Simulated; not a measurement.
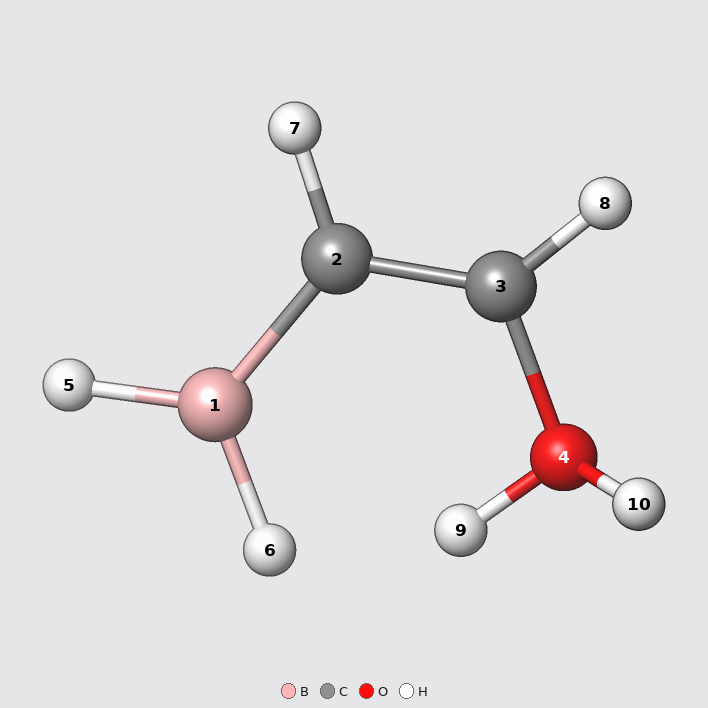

Charge +1, singlet. The computed structure is the end point of a PBE0-D4/def2-TZVP optimisation. No frequency run is at hand to confirm it as a minimum.

Question: What is the geometry at C2?

Answer: C2 has 3 neighbours (B1 at 1.55, C3 at 1.32, H7 at 1.09 Å); the arrangement is trigonal planar.

Question: What is the geometry at O4?

Answer: O4 has 3 neighbours (C3 at 1.45, H9 at 1.01, H10 at 0.98 Å); the arrangement is trigonal pyramidal.

Question: What is the geometry at B1?

Answer: B1 has 3 neighbours (C2 at 1.55, H5 at 1.18, H6 at 1.22 Å); the arrangement is trigonal planar.

Question: How are the neighbours of atom 3 arranged?

Answer: C3 has 3 neighbours (C2 at 1.32, O4 at 1.45, H8 at 1.08 Å); the arrangement is trigonal planar.

Question: What is the dihedral angle B1–C2–C3–O4?

Answer: 3° in size, that is syn (eclipsed).

Time and hardware: the PBE0-D4/def2-TZVP relaxation behind this (10 atoms in its input) needed 44 s of wall time on 2 threads of Arm Neoverse V2. The host was shared with other jobs. The program was a development build.
